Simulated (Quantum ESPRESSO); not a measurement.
# Counting the atoms in a cell of AlGa₃Sb₄

AlGa₃Sb₄ in the cubic space group P4̄3m, a = 6.110 Å. The picture shows the structure after relaxing cell and atoms with PBEsol in Quantum ESPRESSO.

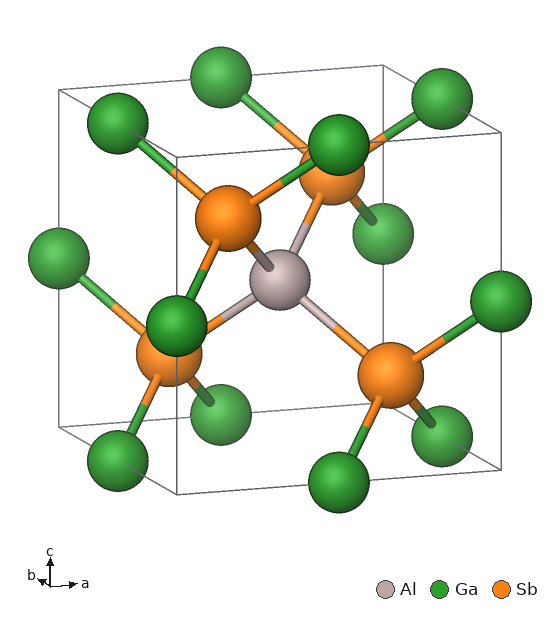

An atom on a face belongs half to this cell, one on an edge a quarter and one at a corner an eighth, since the neighbouring cells share it. That gives:

```
element       place  drawn  share of each  atoms
     Al      inside      1              1      1
     Ga  on an edge     12            1/4      3
     Sb      inside      4              1      4
```

So the cell holds 1 Al, 3 Ga and 4 Sb, which is one formula unit of AlGa₃Sb₄.

Its volume is 228.06 Å³ and the atoms in it weigh 723.19 u, so the density is 723.19 × 1.6605 / 228.06 = 5.27 g/cm³.

This arrangement was built for the calculation; it isn't taken from a measured crystal.

Measured cost: 6 min on 4 MPI ranks of Intel Xeon Platinum 8488C (Sapphire Rapids), shared host (Quantum ESPRESSO's pw.x, cell relaxation, PBEsol, AlGa3Sb4, 8 atoms, k-mesh 6×6×6, cutoff 45 Ry).

[This study's Quantum ESPRESSO runs used version 7.5.]
